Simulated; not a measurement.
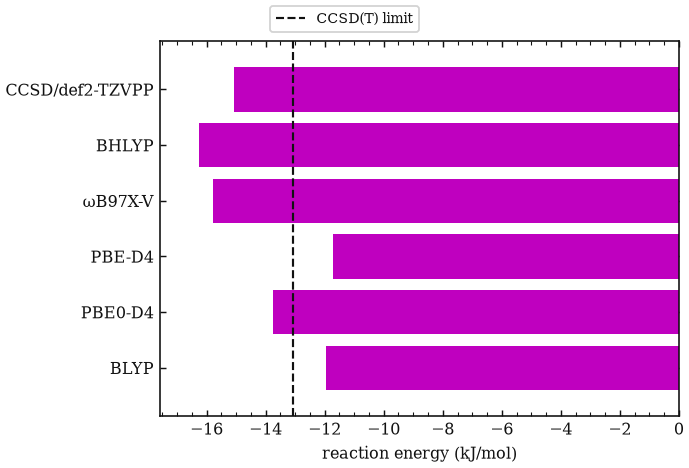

Electronic reaction energy of GaH₂SeF ([F][GaH][SeH]) + BBrClF (FB(Cl)Br) → BHSeClF (FB(Cl)[SeH]) + GaHBrF ([F][GaH][Br]) (SMILES in brackets) at several levels (functionals in def2-TZVPP unless a basis is named), isolated molecules at PBE0-D4 triple-zeta geometries, minima by their frequencies, no zero-point or thermal terms. The line is frozen-core CCSD(T) at the basis limit (MP2 extrapolated from triple and quadruple zeta, plus CCSD(T) less MP2 in a smaller set). No dispersion term is added to BHLYP and BLYP. The distance of CCSD/def2-TZVPP to the limit includes basis error.

Q: What range do the values span, the line included?

A: From −16.3 kJ/mol (BHLYP) to −11.7 kJ/mol (PBE-D4).

Q: What do zero-point energy and temperature add?

A: Zero-point change 1.1 kJ/mol; at 298.15 K and 1 bar the CCSD(T) limit plus thermal terms gives an enthalpy of reaction of −12.2 and a free energy of −11.5 kJ/mol (harmonic PBE0-D4 modes, ideal gas).

Note: no scalar relativity up to krypton; outer-core shells are correlated without core-valence functions, which makes the correlated values less sure.
